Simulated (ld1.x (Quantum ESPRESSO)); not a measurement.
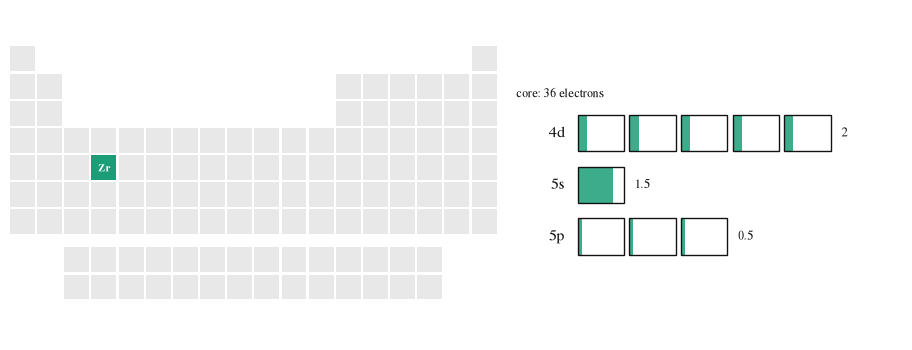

Figure 1. Left, the place of zirconium in the periodic table; right, the valence shells of the reference configuration: a box for each of the 2l + 1 orbitals, shaded by the share of the shell that is filled, with the electron count at the right.

# Zr: pseudopotential generation

- system: zirconium (Zr, Z = 40), core [Kr], reference valence 4d2 5s1.5 5p0.5, valence charge 4.
- method: ultrasoft potential, PBE, scalar-relativistic, made with ld1.x (Quantum ESPRESSO) 7.5

## Outcome

- outcome: ended with an error
- hardware: 1 CPU thread, shared host
- wall time: 0.88 s

## What went wrong

The generator stopped with the message “run_pseudo: Errors in PS-KS equation”. In words: the pseudo-atom solver did not find the valence states with the expected number of nodes, which is the usual sign of a ghost state. The 5s radius (1.400 bohr) lies inside the outermost all-electron node (1.466 bohr).

## Input file
```
 &input
   title='Zr', zed=40., rel=1, dft='PBE', iswitch=3,
   config='[Kr] 4d2 4f-2 5s1.5 5p0.5',
   nld=4, rlderiv=3.50, eminld=-2.0, emaxld=5.0, deld=0.02
 /
 &inputp
   pseudotype=3, tm=.true., lloc=-1, rcloc=1.15,
   nlcc=.false.,
   which_augfun='PSQ', rmatch_augfun_nc=.true.,
   file_pseudopw='Zr.UPF', file_wfcaegen='ae.wfc', file_wfcncgen='nc.wfc', file_beta='beta', file_chi='chi', file_wfcusgen='us.wfc'
 /
7
5S  1  0   1.50   0.00  1.10  1.40  0.0
5S  1  0   0.00   1.00  1.10  1.40  0.0
5P  2  1   0.50   0.00  3.00  3.20  0.0
5P  2  1   0.00   1.40  3.00  3.20  0.0
4D  3  2   2.00   0.00  1.50  2.00  0.0
4D  3  2   0.00   2.15  1.50  2.00  0.0
4F  4  3  -2.00   0.30  2.30  2.95  0.0
 &test
   configts(1)='4d2 5s1.5 5p0.5'
 /
```

Run as:
```bash
ld1.x < Zr.in > Zr.out
```

## The program's output
```
     Program LD1 v.7.5

     !!!!!!!!!!!!!!!!!!! WARNING !!!!!!!!!!!!!!!!!!!!!!!
     Message from routine ld1_readin:
     US requires at least two energies per channel 4F
     !!!!!!!!!!!!!!!!!!!!!!!!!!!!!!!!!!!!!!!!!!!!!!!!!!!
     --------------------------- All-electron run ----------------------------

     Zr
     scalar relativistic calculation

     atomic number is 40.00
     dft =PBE   lsd =0 sic =0 latt =0  beta=0.20 tr2=1.0E-14
     Exchange-correlation= PBE
                           (   1   4   3   4   0   0   0)
     mesh =1225 r(mesh) = 100.59681 a.u. xmin = -7.00 dx = 0.01250
     1 Ry =  13.60569312 eV, c = 137.03599908

     n l     nl                  e(Ry)          e(Ha)          e(eV)
     1 0     1S 1( 2.00)     -1310.1708      -655.0854    -17825.7815
     2 0     2S 1( 2.00)      -181.5764       -90.7882     -2470.4733
     2 1     2P 1( 6.00)      -161.9237       -80.9618     -2203.0840
     3 0     3S 1( 2.00)       -29.7966       -14.8983      -405.4032
     3 1     3P 1( 6.00)       -23.3939       -11.6969      -318.2901
     4 0     4S 1( 2.00)        -4.0526        -2.0263       -55.1381
     4 1     4P 1( 6.00)        -2.4323        -1.2161       -33.0931
     3 2     3D 1(10.00)       -12.8872        -6.4436      -175.3390
     4 2     4D 1( 2.00)        -0.3044        -0.1522        -4.1414
     5 0     5S 1( 1.50)        -0.3538        -0.1769        -4.8142
     5 1     5P 1( 0.50)        -0.1302        -0.0651        -1.7717

     final scf error:  4.2E-15 reached in  24 iterations

     Etot =   -7196.956350 Ry,   -3598.478175 Ha,  -97919.579511 eV

     Ekin =    7400.066262 Ry,    3700.033131 Ha,  100683.030656 eV
     Encl =  -17327.433293 Ry,   -8663.716647 Ha, -235751.739998 eV
     Eh   =    2958.152075 Ry,    1479.076038 Ha,   40247.709345 eV
     Exc  =    -227.741394 Ry,    -113.870697 Ha,   -3098.579514 eV

     normalization and overlap integrals

     s(1S/1S) =  1.000000  <r> =   0.0371  <r2> =    0.0019  r(max) =   0.0241
     s(2S/2S) =  1.000000  <r> =   0.1626  <r2> =    0.0312  r(max) =   0.1368
     s(2P/2P) =  1.000000  <r> =   0.1417  <r2> =    0.0245  r(max) =   0.1093
     s(3S/3S) =  1.000000  <r> =   0.4585  <r2> =    0.2410  r(max) =   0.4060
     s(3P/3P) =  1.000000  <r> =   0.4621  <r2> =    0.2489  r(max) =   0.4010
     s(4S/4S) =  1.000000  <r> =   1.2128  <r2> =    1.6685  r(max) =   1.0764
     s(4P/4P) =  1.000000  <r> =   1.3681  <r2> =    2.1489  r(max) =   1.1748
     s(3D/3D) =  1.000000  <r> =   0.4525  <r2> =    0.2477  r(max) =   0.3495
     s(4D/4D) =  1.000000  <r> =   2.2611  <r2> =    6.3841  r(max) =   1.5859
     s(5S/5S) =  1.000000  <r> =   3.6921  <r2> =   15.5616  r(max) =   3.1147
     s(5P/5P) =  1.000000  <r> =   5.0705  <r2> =   29.8919  r(max) =   4.1005

     ------------------------ End of All-electron run ------------------------

     --------------------- Generating US pseudopotential ---------------------

      Generating local potential from pseudized AE potential:
      Matching radius rcloc =   1.1500

      Local pseudo, rcloc= 1.146 Estimated cut-off energy=    18.58 Ry
      Wfc-us  5S rcutus= 1.400  Estimated cut-off energy=    36.82 Ry
      Wfc-us  5S rcutus= 1.400  Estimated cut-off energy=    41.55 Ry
      Wfc-us  5P rcutus= 3.194  Estimated cut-off energy=     6.94 Ry
      Wfc-us  5P rcutus= 3.194  Estimated cut-off energy=     9.66 Ry
      Wfc-us  4D rcutus= 1.986  Estimated cut-off energy=    28.67 Ry
      Wfc-us  4D rcutus= 1.986  Estimated cut-off energy=    45.03 Ry
      Wfc-us  4F rcutus= 2.963  Estimated cut-off energy=    16.24 Ry

     Q pseudized with Bessel functions
     Expected ecutrho=     295.1353 due to l1=  0   l2=  2

       Warning: n=1, l=0 expected 0 nodes, found 1
       Setting wfc to zero for this iteration
       (This warning will only be printed once per wavefunction)

       Zero norm: self consistency problem; state:  2 (l=  0, j=0.0)

     ------------------- End of pseudopotential generation -------------------

     --------------------------- All-electron run ----------------------------

     Zr
     scalar relativistic calculation

     atomic number is 40.00
     dft =PBE   lsd =0 sic =0 latt =0  beta=0.20 tr2=1.0E-14
     Exchange-correlation= PBE
                           (   1   4   3   4   0   0   0)
     mesh =1225 r(mesh) = 100.59681 a.u. xmin = -7.00 dx = 0.01250
     1 Ry =  13.60569312 eV, c = 137.03599908

     n l     nl                  e(Ry)          e(Ha)          e(eV)
     1 0     1S 1( 2.00)     -1310.1708      -655.0854    -17825.7815
     2 0     2S 1( 2.00)      -181.5764       -90.7882     -2470.4733
     2 1     2P 1( 6.00)      -161.9237       -80.9618     -2203.0840
     3 0     3S 1( 2.00)       -29.7966       -14.8983      -405.4032
     3 1     3P 1( 6.00)       -23.3939       -11.6969      -318.2901
     4 0     4S 1( 2.00)        -4.0526        -2.0263       -55.1381
     4 1     4P 1( 6.00)        -2.4323        -1.2161       -33.0931
     3 2     3D 1(10.00)       -12.8872        -6.4436      -175.3390
     4 2     4D 1( 2.00)        -0.3044        -0.1522        -4.1414
     5 0     5S 1( 1.50)        -0.3538        -0.1769        -4.8142
     5 1     5P 1( 0.50)        -0.1302        -0.0651        -1.7717

     final scf error:  4.2E-15 reached in  24 iterations

     Etot =   -7196.956350 Ry,   -3598.478175 Ha,  -97919.579511 eV

     Ekin =    7400.066262 Ry,    3700.033131 Ha,  100683.030656 eV
     Encl =  -17327.433293 Ry,   -8663.716647 Ha, -235751.739998 eV
     Eh   =    2958.152075 Ry,    1479.076038 Ha,   40247.709345 eV
     Exc  =    -227.741394 Ry,    -113.870697 Ha,   -3098.579514 eV

     normalization and overlap integrals

     s(1S/1S) =  1.000000  <r> =   0.0371  <r2> =    0.0019  r(max) =   0.0241
     s(2S/2S) =  1.000000  <r> =   0.1626  <r2> =    0.0312  r(max) =   0.1368
     s(2P/2P) =  1.000000  <r> =   0.1417  <r2> =    0.0245  r(max) =   0.1093
     s(3S/3S) =  1.000000  <r> =   0.4585  <r2> =    0.2410  r(max) =   0.4060
     s(3P/3P) =  1.000000  <r> =   0.4621  <r2> =    0.2489  r(max) =   0.4010
     s(4S/4S) =  1.000000  <r> =   1.2128  <r2> =    1.6685  r(max) =   1.0764
     s(4P/4P) =  1.000000  <r> =   1.3681  <r2> =    2.1489  r(max) =   1.1748
     s(3D/3D) =  1.000000  <r> =   0.4525  <r2> =    0.2477  r(max) =   0.3495
     s(4D/4D) =  1.000000  <r> =   2.2611  <r2> =    6.3841  r(max) =   1.5859
     s(5S/5S) =  1.000000  <r> =   3.6921  <r2> =   15.5616  r(max) =   3.1147
     s(5P/5P) =  1.000000  <r> =   5.0705  <r2> =   29.8919  r(max) =   4.1005

     ------------------------ End of All-electron run ------------------------

     Computing logarithmic derivative in   3.50745
       Zero norm: self consistency problem; state:  2 (l=  0, j=0.0)

       Warning: n=2, l=1 expected 0 nodes, found 1
       Setting wfc to zero for this iteration
       (This warning will only be printed once per wavefunction)

       Zero norm: self consistency problem; state:  3 (l=  1, j=0.0)
       Zero norm: self consistency problem; state:  2 (l=  0, j=0.0)
       Zero norm: self consistency problem; state:  3 (l=  1, j=0.0)
       Zero norm: self consistency problem; state:  2 (l=  0, j=0.0)
       Zero norm: self consistency problem; state:  2 (l=  0, j=0.0)
       Zero norm: self consistency problem; state:  2 (l=  0, j=0.0)
       Zero norm: self consistency problem; state:  3 (l=  1, j=0.0)
       Zero norm: self consistency problem; state:  2 (l=  0, j=0.0)
       Zero norm: self consistency problem; state:  3 (l=  1, j=0.0)

       Warning: n=3, l=2 expected 0 nodes, found 1
       Setting wfc to zero for this iteration
       (This warning will only be printed once per wavefunction)

       Zero norm: self consistency problem; state:  1 (l=  2, j=0.0)
       Zero norm: self consistency problem; state:  2 (l=  0, j=0.0)
       Zero norm: self consistency problem; state:  1 (l=  2, j=0.0)
       Zero norm: self consistency problem; state:  2 (l=  0, j=0.0)
       Zero norm: self consistency problem; state:  1 (l=  2, j=0.0)
       Zero norm: self consistency problem; state:  2 (l=  0, j=0.0)
       Zero norm: self consistency problem; state:  1 (l=  2, j=0.0)
       Zero norm: self consistency problem; state:  2 (l=  0, j=0.0)
       Zero norm: self consistency problem; state:  1 (l=  2, j=0.0)
       Zero norm: self consistency problem; state:  2 (l=  0, j=0.0)
       Zero norm: self consistency problem; state:  1 (l=  2, j=0.0)
       Zero norm: self consistency problem; state:  2 (l=  0, j=0.0)
       Zero norm: self consistency problem; state:  1 (l=  2, j=0.0)
       Zero norm: self consistency problem; state:  2 (l=  0, j=0.0)
       Zero norm: self consistency problem; state:  1 (l=  2, j=0.0)
       Zero norm: self consistency problem; state:  2 (l=  0, j=0.0)
       Zero norm: self consistency problem; state:  1 (l=  2, j=0.0)
       Zero norm: self consistency problem; state:  2 (l=  0, j=0.0)
       Zero norm: self consistency problem; state:  1 (l=  2, j=0.0)
       Zero norm: self consistency problem; state:  2 (l=  0, j=0.0)
       Zero norm: self consistency problem; state:  1 (l=  2, j=0.0)
       Zero norm: self consistency problem; state:  2 (l=  0, j=0.0)
       Zero norm: self consistency problem; state:  1 (l=  2, j=0.0)
       Zero norm: self consistency problem; state:  2 (l=  0, j=0.0)
       Zero norm: self consistency problem; state:  1 (l=  2, j=0.0)
       Zero norm: self consistency problem; state:  2 (l=  0, j=0.0)
       Zero norm: self consistency problem; state:  1 (l=  2, j=0.0)
       Zero norm: self consistency problem; state:  2 (l=  0, j=0.0)
       Zero norm: self consistency problem; state:  1 (l=  2, j=0.0)
       Zero norm: self consistency problem; state:  2 (l=  0, j=0.0)
       Zero norm: self consistency problem; state:  1 (l=  2, j=0.0)
       Zero norm: self consistency problem; state:  2 (l=  0, j=0.0)
       Zero norm: self consistency problem; state:  1 (l=  2, j=0.0)
       Zero norm: self consistency problem; state:  2 (l=  0, j=0.0)
       Zero norm: self consistency problem; state:  1 (l=  2, j=0.0)
       Zero norm: self consistency problem; state:  2 (l=  0, j=0.0)
       Zero norm: self consistency problem; state:  1 (l=  2, j=0.0)
       Zero norm: self consistency problem; state:  2 (l=  0, j=0.0)
       Zero norm: self consistency problem; state:  1 (l=  2, j=0.0)
       Zero norm: self consistency problem; state:  2 (l=  0, j=0.0)
       Zero norm: self consistency problem; state:  1 (l=  2, j=0.0)
       Zero norm: self consistency problem; state:  2 (l=  0, j=0.0)
       Zero norm: self consistency problem; state:  1 (l=  2, j=0.0)
       Zero norm: self consistency problem; state:  2 (l=  0, j=0.0)
       Zero norm: self consistency problem; state:  1 (l=  2, j=0.0)
       Zero norm: self consistency problem; state:  2 (l=  0, j=0.0)
       Zero norm: self consistency problem; state:  1 (l=  2, j=0.0)
       Zero norm: self consistency problem; state:  2 (l=  0, j=0.0)
       Zero norm: self consistency problem; state:  1 (l=  2, j=0.0)
       Zero norm: self consistency problem; state:  2 (l=  0, j=0.0)
       Zero norm: self consistency problem; state:  1 (l=  2, j=0.0)
       Zero norm: self consistency problem; state:  2 (l=  0, j=0.0)
       Zero norm: self consistency problem; state:  1 (l=  2, j=0.0)
       Zero norm: self consistency problem; state:  2 (l=  0, j=0.0)

 %%%%%%%%%%%%%%%%%%%%%%%%%%%%%%%%%%%%%%%%%%%%%%%%%%%%%%%%%%%%%%%%%%%%%%%%%%%%%%
     Error in routine run_pseudo (1):
     Errors in PS-KS equation
 %%%%%%%%%%%%%%%%%%%%%%%%%%%%%%%%%%%%%%%%%%%%%%%%%%%%%%%%%%%%%%%%%%%%%%%%%%%%%%

     stopping ...
```

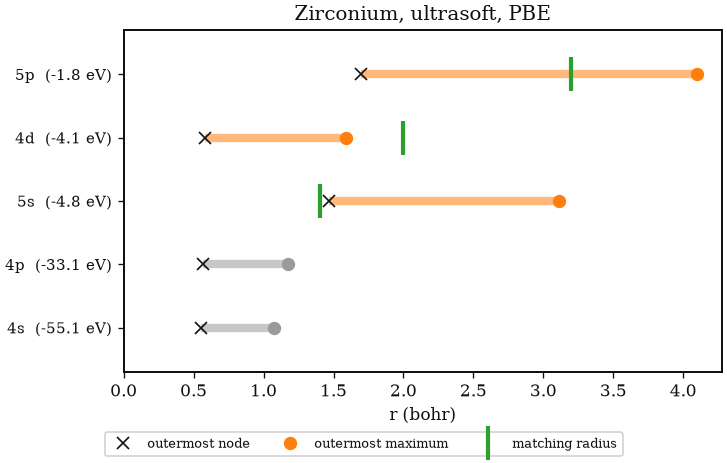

Figure 2. Outer shells of the all-electron reference atom: each bar runs from the outermost node (or the nucleus) to the outermost maximum of u(r); the tick is the radius chosen for the pseudo-wave. Shells without a tick have no pseudo-wave of their own. Levels, nodes and maxima are from ld1.x, scalar-relativistic.

- Radii against the shells: 5s: 1.40 bohr, inside the outermost node; 4d: 2.00 bohr, outside the maximum; 5p: 3.20 bohr, between node and maximum.
